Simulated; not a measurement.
**CsPbCl3 in I4/mcm, a phase reached by a soft mode: a soft mode frozen in**

Which phase does CsPbCl3 in I4/mcm, a phase reached by a soft mode fall into along its unstable mode, and how much energy does it gain?

Calculated with an electronic-structure code; DFT PBE, scalar-relativistic, plane waves, PAW; PAW set soft_1.

The structure was built from a prototype and need not be the compound's stable phase.

## (1) Set-up

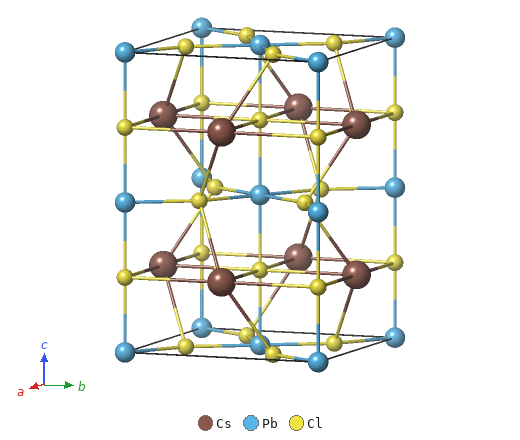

The starting structure, seen slightly off an axis (caesium brown, lead blue, chlorine yellow). This picture shows the conventional cell, with its axes. Some periodic images of atoms are drawn too.

## (2) Modes at Γ

This phase was reached earlier by freezing in an unstable mode of a structure of higher symmetry and relaxing. Its zone-centre modes can show that it is still unstable.

File input.yaml:

```yaml
crystal:
  lattice:
    - [-3.9836070604, 3.9836070604, 5.797659647]
    - [3.9836070604, -3.9836070604, 5.797659647]
    - [3.9836070604, 3.9836070604, -5.797659647]
  atoms:
    - { symbol: Cs, position: [0.75, 0.25, 0.5] }
    - { symbol: Cs, position: [0.25, 0.75, 0.5] }
    - { symbol: Pb, position: [0.0, 0.0, 0.0] }
    - { symbol: Pb, position: [0.5, 0.5, 0.0] }
    - { symbol: Cl, position: [0.8088593284, 0.3088593284, 0.1177186568] }
    - { symbol: Cl, position: [0.1911406716, 0.6911406716, 0.8822813432] }
    - { symbol: Cl, position: [0.75, 0.75, 0.0] }
    - { symbol: Cl, position: [0.25, 0.25, 0.0] }
    - { symbol: Cl, position: [0.3088593284, 0.1911406716, 0.5] }
    - { symbol: Cl, position: [0.6911406716, 0.8088593284, 0.5] }
kpoints:
  mp_grid: { grid: [6, 6, 6] }
hamiltonian:
  xc: pbe
  pseudopotentials: { kind: paw, paw: { folder: soft_1 } }
scf:
  occupations: { method: fixed }
output:
  eigenvalues: true
phonons:
  method: dfpt
  dielectric: true
  rigid_motions: translations
```

Launch:

```
> dft run input.yaml --threads 8 --pin off --max-ram 16384MiB --backend cpu --events-out ev --progress --plain --runs-dir out
```

Numbers of over 12 decimals in the logs are rounded to 6 here.

The log of the run:

```text
Engine: dft, aarch64-unknown-linux-gnu
Pseudopotentials: kind: paw
Pseudopotential: Cs, paw, valence charge 9, recommended cutoff 420 eV (normal), soft_1/Cs.paw
Pseudopotential: Pb, paw, valence charge 14, recommended cutoff 420 eV (normal), soft_1/Pb.paw
Pseudopotential: Cl, paw, valence charge 7, recommended cutoff 420 eV (normal), soft_1/Cl.paw
Functional definition: PBE
  parameter kappa = 0.804
  parameter beta = 0.066725
  exchange = pbe_x(kappa = kappa, mu = beta*pi^2/3)
  correlation = pbe_c(beta = beta)
Crystal: 10 atoms, lattice volume = 368.015 Å³
Basis set: ecut = 420 eV, 7207 PW (Γ), exchange–correlation on 120×120×120 points (8 copies of the dense FFT grid, shifted against one another)
Bands: 54, of which v1, the nominal top of the filled ones, is band 44 counted from 1 (43 counted from 0)
Symmetry: 16 space group operations
k-points: 112 of 216 (irreducible under 1 space group operation, time reversal used)
Non-local potential: Cs, projectors of the file, l = 0: 3, l = 1: 2, l = 2: 2, l = 3: 2
Non-local potential: Pb, projectors of the file, l = 0: 2, l = 1: 2, l = 2: 2, l = 3: 1
Non-local potential: Cl, projectors of the file, l = 0: 2, l = 1: 2, l = 2: 1
PAW form: soft (Blöchl's): semilocal exchange-correlation on the pseudo side does not see the compensation charge
PAW one-centre angular grid: Cs, 194 points (default); XC on 64 Gauss nodes
PAW one-centre angular grid: Pb, 590 points (default); XC on 64 Gauss nodes
PAW one-centre angular grid: Cl, 110 points (default); XC on 64 Gauss nodes
Initial density: superposition of atomic densities (chi_scale 0.1, normalization cell, long waves kept (reshape's long-wave potential 0.01 eV rms))
Initial wavefunctions: pseudopotential atomic-orbital guess
Functional: x = pbe(κ = 0.804, μ = 0.219515), c = pbe(β = 0.066725)
SCF iter   1: F=—  HF=-41654.210116 eV  |F-HF|=—  |Δ(HF+E_count)|=         —  Δρ=2.31e-2  dr2=4.75e0  ethr=3.10e-3  ⟨swp⟩=6.3  Hψ=22925  notcnv=0  defer=756
preconditioner: auto → Resta (q_TF=auto, 2.149 Å⁻¹)  ε∞=2.9  [insulator: Δε(μ)=2.217 eV  Ē_g=12.749 eV  n_scr=58 (ndim 8)  ℏωp=17.7 eV  f_vac=0.016  ε∞_Penn≈2.9]
SCF iter   2: F=—  HF=-41652.651658 eV  |F-HF|=—  |Δ(HF+E_count)|=    1.56e0  Δρ=1.14e-2  dr2=1.57e0  ethr=3.10e-3  ⟨swp⟩=3.6  Hψ=11398  notcnv=0  defer=784
SCF iter   3: F=—  HF=-41651.932881 eV  |F-HF|=—  |Δ(HF+E_count)|=   7.19e-1  Δρ=3.08e-3  dr2=7.39e-2  ethr=1.79e-3  ⟨swp⟩=4.1  Hψ=11694  notcnv=0  defer=852
SCF iter   4: F=—  HF=-41651.917758 eV  |F-HF|=—  |Δ(HF+E_count)|=   1.51e-2  Δρ=1.16e-3  dr2=6.96e-3  ethr=8.40e-5  ⟨swp⟩=3.4  Hψ=11011  notcnv=0  defer=850
SCF iter   5: F=—  HF=-41651.920005 eV  |F-HF|=—  |Δ(HF+E_count)|=   2.25e-3  Δρ=2.05e-4  dr2=1.66e-4  ethr=7.91e-6  ⟨swp⟩=3.6  Hψ=9233  notcnv=0  defer=894
SCF iter   6: F=—  HF=-41651.920254 eV  |F-HF|=—  |Δ(HF+E_count)|=   2.49e-4  Δρ=3.77e-5  dr2=6.64e-6  ethr=1.89e-7  ⟨swp⟩=2.0  Hψ=10486  notcnv=0  defer=888
SCF iter   7: F=—  HF=-41651.920184 eV  |F-HF|=—  |Δ(HF+E_count)|=   7.09e-5  Δρ=1.18e-5  dr2=5.51e-7  ethr=7.55e-9  ⟨swp⟩=2.0  Hψ=10720  notcnv=0  defer=824
SCF iter   8: F=—  HF=-41651.920184 eV  |F-HF|=—  |Δ(HF+E_count)|=   6.22e-7  Δρ=2.35e-6  dr2=3.45e-8  ethr=6.26e-10  ⟨swp⟩=2.0  Hψ=10311  notcnv=0  defer=824
SCF iter   9: F=—  HF=-41651.920184 eV  |F-HF|=—  |Δ(HF+E_count)|=   4.23e-8  Δρ=8.96e-7  dr2=5.17e-9  ethr=3.92e-11  ⟨swp⟩=2.0  Hψ=8915  notcnv=0  defer=824
SCF iter  10: F=—  HF=-41651.920184 eV  |F-HF|=—  |Δ(HF+E_count)|=   3.61e-9  Δρ=3.15e-7  dr2=5.62e-10  ethr=5.88e-12  ⟨swp⟩=2.0  Hψ=9191  notcnv=0  defer=824
SCF iter  11: F=-41651.920184 eV  HF=-41651.920184 eV  |F-HF|=2.91e-11  |Δ(HF+E_count)|=  1.53e-10  Δρ=5.55e-8  dr2=1.89e-11  ethr=1.00e-12  ⟨swp⟩=22.1  Hψ=51086  notcnv=0
SCF 1 converged in 11 iterations: F = -41651.920184 eV  dr2 = 1.89e-11
  greatest PAW one-centre occupation: 0.983 electrons in one spin orbital (limit 2), on the Pb atom at site 2 (counted from 0), in its partial waves of l = 2
NSCF: frozen V_eff on 4 k-points
DFPT response loops at Γ: preconditioner auto → Resta (q_TF=auto, 2.149 Å⁻¹)  ε∞=5.0 (no band partly filled); β = 1.00, the filter's whole step (`scf.mixing.beta` (0.50) is not read by the response loops at its default; to damp them type it under 1.00, their step now; it binds the ground state too); Broyden in place of MSR1
── the response to a field inside a basis, on 6×6×6 k-points: an SCF that follows is theirs, and a resumed run solves both again ──
Bands: 45, of which v1, the nominal top of the filled ones, is band 44 counted from 1 (43 counted from 0)
k-points: 28 of 216
Initial density: handed on by an earlier stage of this run
Initial wavefunctions: pseudopotential atomic-orbital guess (no wavefunctions were taken with the density)
Eigensolver: Dense (28 Hₖ)
SCF iter   1: F=—  HF=-41651.520092 eV  |F-HF|=—  |Δ(HF+E_count)|=         —  Δρ=4.08e-4  dr2=2.42e-4  ethr=1.00e-1
preconditioner: auto → Resta (q_TF=auto, 2.149 Å⁻¹)  ε∞=3.5  [insulator: Δε(μ)=2.560 eV  Ē_g=11.194 eV  n_scr=58 (ndim 8)  ℏωp=17.7 eV  f_vac=0.095  ε∞_Penn≈3.5]
SCF iter   2: F=—  HF=-41651.520182 eV  |F-HF|=—  |Δ(HF+E_count)|=   9.00e-5  Δρ=2.19e-4  dr2=8.39e-5  ethr=2.74e-7
SCF iter   3: F=—  HF=-41651.520225 eV  |F-HF|=—  |Δ(HF+E_count)|=   4.24e-5  Δρ=2.23e-5  dr2=2.19e-6  ethr=9.54e-8
SCF iter   4: F=—  HF=-41651.520226 eV  |F-HF|=—  |Δ(HF+E_count)|=   1.36e-6  Δρ=7.46e-6  dr2=2.96e-7  ethr=2.49e-9
SCF iter   5: F=-41651.520226 eV  HF=-41651.520226 eV  |F-HF|=5.43e-9  |Δ(HF+E_count)|=   4.57e-7  Δρ=1.10e-6  dr2=9.58e-9  ethr=3.36e-10
SCF 1 converged in 5 iterations: F = -41651.520226 eV  dr2 = 9.58e-9
  greatest PAW one-centre occupation: 0.982 electrons in one spin orbital (limit 2), on the Pb atom at site 3 (counted from 0), in its partial waves of l = 2
DFPT response loops at Γ: preconditioner auto → Resta (q_TF=auto, 2.149 Å⁻¹)  ε∞=4.8 (no band partly filled); β = 1.00, the filter's whole step (`scf.mixing.beta` (0.50) is not read by the response loops at its default; to damp them type it under 1.00, their step now; it binds the ground state too); Broyden in place of MSR1
SCF converged after 11 iterations
Free energy (F): -41651.920184 eV
Harris-Foulkes:  -41651.920184 eV  (|F-HF|=2.91e-11)
Internal energy: -41651.920184 eV  (E = F + TS)
E sigma→0 (E₀):  -41651.920184 eV
Fermi energy:    3.035115 eV
--- Per-component energies (eV) ---
  E_band       = -500.815671
  E_kinetic    = 1784.357252
  E_local      = -5210.020853  (includes V_loc(G=0)·N_el)
  E_nonlocal   = 842.879637
  E_hartree    = 1946.670271
  E_xc         = -1419.119721
  E_vxc        = -1253.568683  (∫ρ·V_xc dr)
  E_paw        = -34854.009439  (= ΣΔE_a)
  E_vpaw       = -557.804281  (= ΣTr[D̂ρ^β])
  E_aug_tail   = 0.000631  (compensation charges beyond the density's cutoff)
  E_ewald      = -4742.677962
  E_smearing   = -0.000000  (= −TS)
  E_closure    = -0.000000  (closes the sum)
  Σ components = -41651.920184   (vs F -41651.920184, Δ=0.00e0)
--- Band table (eV; the first three rows and the last of 112) ---
  k-point 0: bands = [... 40 lower, 1.4368, 1.4576, 1.4576, 3.0351, 5.4333, 5.6453, 5.6453, 7.2261, ... 6 higher]
  k-point 1: bands = [... 40 lower, 1.3767, 1.4631, 1.4970, 2.7575, 5.5357, 5.7184, 6.3059, 7.4526, ... 6 higher]
  k-point 2: bands = [... 40 lower, 1.2654, 1.4714, 1.5115, 2.4801, 5.7427, 5.8837, 6.9209, 7.4543, ... 6 higher]
  k-point 111: bands = [... 40 lower, 1.2939, 1.3796, 1.8977, 2.4112, 6.0050, 6.0050, 6.2270, 8.1758, ... 6 higher]
--- Phonons (Γ-DFPT): 8 representative perturbations + reference, on 112 of 216 k-points (Σ response iterations 26) ---
  k mesh reduced under 1 symmetry operation, with k and −k counted as one. Each operation leaves every solved perturbation unchanged. A smaller set is not considered because the run solves the response to a homogeneous field
  ASR residual: 5.955e-5 → 0.000e0 eV/Å²; symmetrization residual: 2.701e-5 eV/Å²
  ASR residual per site (eV/Å²): 3.57e-5 3.57e-5 5.96e-5 5.96e-5 3.27e-5 3.27e-5 3.75e-5 3.75e-5 3.27e-5 3.27e-5
  Γ frequencies (cm⁻¹): -15.60 -15.60 0.00 0.00 0.00 28.48 28.48 41.64 41.64 46.22 46.61 52.64 52.64 60.94 60.94 70.81 72.22 75.39 87.02 91.85 91.85 92.09 92.18 92.18 95.66 95.66 103.38 181.24 181.55 233.81
  ε∞ (high-frequency dielectric tensor):
        3.555747    -0.000000     0.000000
       -0.000000     3.555747     0.000000
        0.000000     0.000000     3.760010
  softest optical mode at Γ: -15.60 cm⁻¹; the repairs (sum rule, projections) moved no ω² at Γ by more than (2.58 cm⁻¹)²
  Born effective charges Z* (e; rows j = field, columns β = displacement):
    site 0:
         1.24721   -0.00000    0.00000
         0.00000    1.24721    0.00000
        -0.00000   -0.00000    1.40132
    site 1:
         1.24721   -0.00000    0.00000
         0.00000    1.24721    0.00000
         0.00000   -0.00000    1.40132
    site 2:
         3.69989    0.37915   -0.00000
        -0.37915    3.69989   -0.00000
         0.00000    0.00000    3.79189
    site 3:
         3.69989   -0.37915   -0.00000
         0.37915    3.69989   -0.00000
        -0.00000    0.00000    3.79189
    site 4:
        -2.09032    1.28859   -0.00000
         1.28859   -2.09032    0.00000
         0.00000    0.00000   -0.79333
    site 5:
        -2.09032    1.28859    0.00000
         1.28859   -2.09032    0.00000
         0.00000   -0.00000   -0.79333
    site 6:
        -0.76647   -0.00000   -0.00000
         0.00000   -0.76647    0.00000
        -0.00000   -0.00000   -3.60654
    site 7:
        -0.76647   -0.00000    0.00000
         0.00000   -0.76647    0.00000
         0.00000   -0.00000   -3.60654
    site 8:
        -2.09032   -1.28859    0.00000
        -1.28859   -2.09032   -0.00000
         0.00000   -0.00000   -0.79333
    site 9:
        -2.09032   -1.28859   -0.00000
        -1.28859   -2.09032    0.00000
        -0.00000   -0.00000   -0.79333
  Z* charge neutrality: 2.284e-2 e pre-enforcement
  solved inside a basis spanned on kpoints, on 6×6×6 k-points, its susceptibility summed on 8×8×8: ε∞ is read to err by 1.1e-2, Z* by 2.0e-2 e (field_mesh: kpoints solves on kpoints); Z* is corrected for what the basis lacks
  optical modes at Γ without the LO–TO term, one row a degenerate level:
      ω (cm⁻¹)  modes    IR ((D/Å)²/amu)
        -15.60      2             0.0000
         28.48      2             1.5528
         41.64      2             0.0000
         46.22      1             0.0039
         46.61      1             0.0000
         52.64      2             0.5325
         60.94      2             7.7948
[...]
optical modes at Γ + LO–TO along q̂ = [1.0000, 0.0000, 0.0000]:
      ω (cm⁻¹)  modes    IR ((D/Å)²/amu)
[...]
optical modes at Γ + LO–TO along q̂ = [0.0000, 1.0000, 0.0000]:
      ω (cm⁻¹)  modes    IR ((D/Å)²/amu)
[...]
optical modes at Γ + LO–TO along q̂ = [0.0000, 0.0000, 1.0000]:
      ω (cm⁻¹)  modes    IR ((D/Å)²/amu)
[...]
70.81      1             0.0000
         72.22      1             0.0000
         82.64      1             0.0349
         87.02      1             0.0000
         91.85      2             0.0000
         92.18      2            12.2424
         95.66      2            18.0418
        103.38      1             0.0000
        181.24      1             0.0000
        181.55      1             0.0000
        204.79      1            22.4171
        233.81      1             0.0000
```

The job ended after 9.2 min (8 threads of Arm Neoverse V1, shared host; peak memory 9 GiB; 71 min of CPU time).

Numbers from this step:

* gap on the k-mesh: 2.398 eV
* volume per atom: 36.80 Å³
* sum-rule residual before enforcement: 5.96e-5 eV/Å²
* miss of the charge sum rule: 0.02284 e
* estimated error of the dielectric tensor: 0.01147
* estimated error of the Born charges: 0.02028 e
* point group: 4/mmm
* highest optical mode at the zone centre (no LO-TO term): 233.8 cm⁻¹
* lowest optical zone-centre mode: -15.6 cm⁻¹
* mean high-frequency dielectric constant: 3.624
* largest Born charge (third of the trace): 3.731 e
* top of the zone-centre spectrum with the field: 233.8 cm⁻¹

Without the LO-TO term. Patterns of degenerate modes are one choice out of their space. Modes at Γ, with each element's share of the kinetic energy (negative means imaginary):

```csv
mode,frequency (cm⁻¹),symmetry,Cs %,Pb %,Cl %
1,-15.6,Eg,33,0,67
2,-15.6,Eg,33,0,67
3,0.0,acoustic,30,46,24
4,0.0,acoustic,30,46,24
5,0.0,acoustic,30,46,24
6,28.5,Eu,61,14,24
7,28.5,Eu,61,14,24
8,41.6,Eg,67,0,33
9,41.6,Eg,67,0,33
10,46.2,A2u,61,38,2
11,46.6,B2g,100,0,0
12,52.6,Eu,9,13,78
13,52.6,Eu,9,13,78
14,60.9,Eu,0,44,55
15,60.9,Eu,0,44,55
16,70.8,A1g,0,0,100
17,72.2,B1u,0,0,100
18,75.4,A2u,10,13,78
19,87.0,A1u,0,100,0
20,91.8,Eg,0,0,100
21,91.8,Eg,0,0,100
22,92.1,A2u,0,3,97
23,92.2,Eu,0,24,76
24,92.2,Eu,0,24,76
25,95.7,Eu,0,58,42
26,95.7,Eu,0,58,42
27,103.4,B2g,0,0,100
28,181.2,A2g,0,0,100
29,181.6,B1g,0,0,100
30,233.8,A2g,0,0,100
```

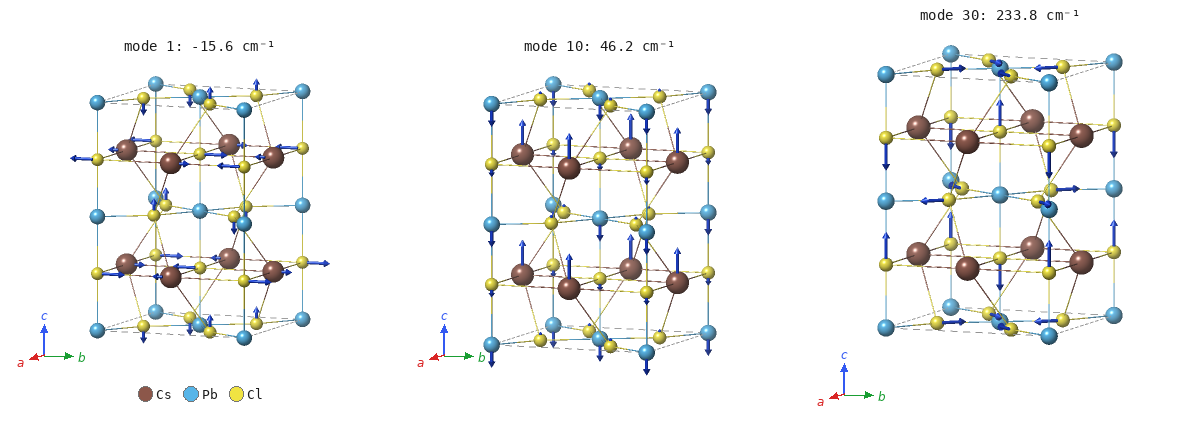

Displacement patterns of modes 1, 10 and 30 at Γ; arrows are exaggerated. Some periodic images of atoms are drawn too.

Before it was imposed, the acoustic sum rule was missed by 6.0e-5 eV/Å² and the charge sum rule by 0.023 e. Small misses are needed for a sound result but don't prove that mesh and cutoff are converged. The lowest optical mode is imaginary, 15.6i cm⁻¹, so the energy falls along it.

## (3) The mode frozen in, largest atomic shift 0 Å

The mode followed lies at Γ with frequency 15.6i cm⁻¹ and is 2-fold degenerate, the softest among the wavevectors solved. At small amplitude the distorted cell has space group no. 15 by a symmetry search on the positions. The undistorted cell that holds it gives the zero of energy on the same k mesh.

Edit input.yaml of step 2 so:

```diff
@@ -22,8 +22,6 @@
 scf:
-  occupations: { method: fixed }
+  occupations: { method: gaussian, width: 0.02 }
 output:
+  forces: true
+  stress: true
   eigenvalues: true
-phonons:
-  method: dfpt
-  dielectric: true
-  rigid_motions: translations
```

The log of the run:

```text
[...]
Crystal: 10 atoms, lattice volume = 368.015 Å³
Basis set: ecut = 420 eV, 7207 PW (Γ), exchange–correlation on 120×120×120 points (8 copies of the dense FFT grid, shifted against one another)
Bands: 54, of which v1, the nominal top of the filled ones, is band 44 counted from 1 (43 counted from 0)
Symmetry: 16 space group operations
[...]
k-points: 30 of 216
[...]
k-point 0: bands = [... 40 lower, 1.4368, 1.4576, 1.4576, 3.0351, 5.4333, 5.6453, 5.6453, 7.2260, ... 3 higher]
  k-point 1: bands = [... 40 lower, 1.3767, 1.4630, 1.4970, 2.7575, 5.5358, 5.7184, 6.3059, 7.4526, ... 3 higher]
  k-point 2: bands = [... 40 lower, 1.2654, 1.4714, 1.5115, 2.4801, 5.7427, 5.8837, 6.9209, 7.4543, ... 3 higher]
  k-point 29: bands = [... 40 lower, 1.2938, 1.3796, 1.8977, 2.4112, 6.0051, 6.0051, 6.2270, 8.1758, ... 3 higher]
[key lines of the parts left out:]
SCF converged after 8 iterations
Free energy (F): -41651.920184 eV
Fermi energy:    4.234210 eV
P = ⅓ Tr σ = -0.0027 GPa (-0.027 kbar)
```

It took 6.4 s on 8 threads; peak memory 1.4 GiB.

This step gave:

```
pressure                         : -0.002686 GPa
energy from the undistorted cell : 0 meV/atom
```

At this level the gap is 2.40 eV on the k-mesh of the self-consistent run, which can miss the band edges.

## (4) The mode frozen in, largest atomic shift 0.14 Å

The atoms are moved along the unstable eigenvector, the largest shift by 0.14 Å, with the cell fixed.

input.yaml, the sections that differ from step 3:

```yaml
crystal:
  lattice:
    - [-3.9836070604, 3.9836070604, 5.797659647]
    - [3.9836070604, -3.9836070604, 5.797659647]
    - [3.9836070604, 3.9836070604, -5.797659647]
  atoms:
    - { symbol: Cs, position: [0.7578676951, 0.25, 0.5078676951] }
    - { symbol: Cs, position: [0.2421323049, 0.75, 0.4921323049] }
    - { symbol: Pb, position: [0.0, 0.0, 0.0] }
    - { symbol: Pb, position: [0.5, 0.5, 0.0] }
    - { symbol: Cl, position: [0.8027137324, 0.3027137324, 0.1177186568] }
    - { symbol: Cl, position: [0.1972862676, 0.6972862676, 0.8822813432] }
    - { symbol: Cl, position: [0.7675720142, 0.75, 0.0175720142] }
    - { symbol: Cl, position: [0.2324279858, 0.25, -0.0175720142] }
    - { symbol: Cl, position: [0.3150049244, 0.1972862676, 0.5] }
    - { symbol: Cl, position: [0.6849950756, 0.8027137324, 0.5] }
# kpoints, hamiltonian, scf, output: as in step 3
```

The log of the run:

```text
[...]
Crystal: 10 atoms, lattice volume = 368.015 Å³
Basis set: ecut = 420 eV, 7207 PW (Γ), exchange–correlation on 120×120×120 points (8 copies of the dense FFT grid, shifted against one another)
Bands: 54, of which v1, the nominal top of the filled ones, is band 44 counted from 1 (43 counted from 0)
Symmetry: 4 space group operations
[...]
k-points: 68 of 216
[...]
k-point 0: bands = [... 40 lower, 1.4239, 1.4515, 1.4599, 3.0184, 5.4297, 5.6408, 5.6417, 7.2367, ... 3 higher]
  k-point 1: bands = [... 40 lower, 1.3708, 1.4526, 1.5006, 2.7414, 5.5314, 5.7144, 6.2999, 7.4593, ... 3 higher]
  k-point 2: bands = [... 40 lower, 1.2640, 1.4568, 1.5203, 2.4640, 5.7358, 5.8799, 6.9085, 7.4467, ... 3 higher]
  k-point 67: bands = [... 40 lower, 1.2920, 1.3760, 1.8835, 2.4049, 5.9879, 5.9974, 6.2226, 8.1415, ... 3 higher]
[key lines of the parts left out:]
SCF converged after 8 iterations
Free energy (F): -41651.920984 eV
Fermi energy:    4.224057 eV
P = ⅓ Tr σ = -0.0075 GPa (-0.075 kbar)
```

Run time: 14 s. Hardware: 8 threads; peak memory 1.8 GiB.

Numbers from this step:

```
pressure                         : -0.007490 GPa
gap on the k-mesh                : 2.411 eV
energy from the undistorted cell : -0.08 meV/atom
```

The energy, extrapolated to zero smearing, is -0.08 meV/atom against the undistorted cell.

The run ends at a pressure of -0.01 GPa, with forces up to 0.0043 eV/Å.

## (5) Energy along the mode, all amplitudes (two of the runs are shown above)

An imaginary frequency means negative curvature, so the energy should fall and then rise again as anharmonic terms take over.

Numbers from this step:

- depth at the lowest point sampled: 0.08 meV/atom
- largest atomic shift at that point: 0.14 Å

Table of energy from the parent by largest atomic shift:

```csv
largest atomic shift (Å),energy from the parent (meV/atom)
0.000,0
0.040,-0.011
0.080,-0.04
0.140,-0.08
0.220,0.031
0.320,1.02
0.450,5.81
```

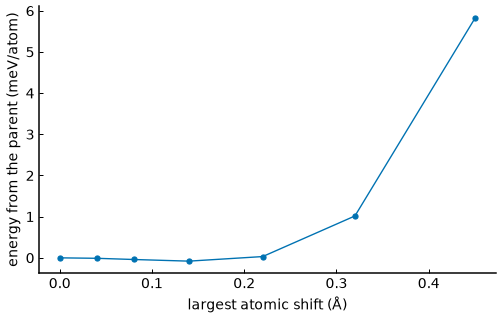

Energy from the parent against largest atomic shift.

Displacement at unit largest shift by atom:

```csv
atom,x (Å),y (Å),z (Å),size
Cs1,0.00,0.45,0.00,0.45
Cs2,0.00,-0.45,0.00,0.45
Pb3,0.00,0.00,0.00,0.00
Pb4,0.00,0.00,0.00,0.00
Cl5,0.00,0.00,-0.51,0.51
Cl6,0.00,0.00,0.51,0.51
Cl7,0.00,1.00,0.00,1.00
Cl8,0.00,-1.00,0.00,1.00
Cl9,0.00,0.00,0.51,0.51
Cl10,0.00,0.00,-0.51,0.51
```

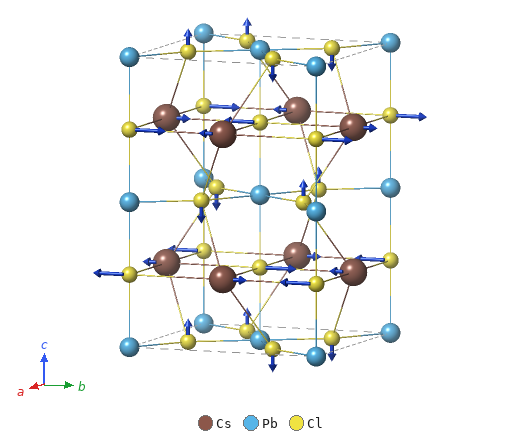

Displacement at unit largest shift as arrows, the longest 1 Å. Some periodic images of atoms are drawn too.

The lowest of the steps tried is at 0.14 Å, 0.08 meV/atom below the parent; the bottom of the well need not coincide with a step.

(Part 1 of 3 ends here.)

[Logs are printed without paths, hosts, clocks, repeated set-up lines and the standing remarks that a program may print on its own settings, such as how far it seeks lower states.]

[Hosts, paths, dates, database ids (printed as entryN), source tags and the programs' standing remarks are cut or masked in the printed files.]
